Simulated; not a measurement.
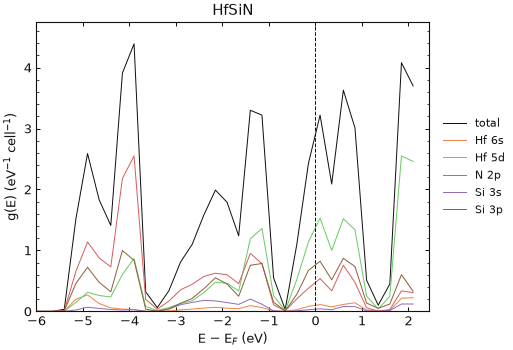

Density of states. Energies are counted from the Fermi level. The partial curves are projected on Löwdin-orthogonalised atomic shells.

The material is HfSiN (defect cell), 3 atoms in the cell.

Computed with an electronic-structure code: DFT with LDA, PAW plane waves, no spin polarisation, 5×5×5 k mesh.

**Metal or insulator, and how many states lie at the Fermi level?**

It is a metal. The density of states at the Fermi level is about 2.8 per eV and cell (mean within 0.25 eV), or 0.94 per atom.

**Which states dominate at the Fermi level?**

By projected weight, the states within 0.3 eV of the Fermi level are Hf 5d (50 %), Si 3p (25 %) and N 2p (15 %).

The electron count is odd and the run has no spin polarisation, so a magnetic state may lie lower. The atoms aren't at rest in this cell (largest force 1.7 eV/Å), so the relaxed material can differ. Spin-orbit coupling is left out, which matters for Hf.

The run behind this (3 atoms in its input) took 29 s (wall time) on 2 threads (processor not recorded). The program was a development build.
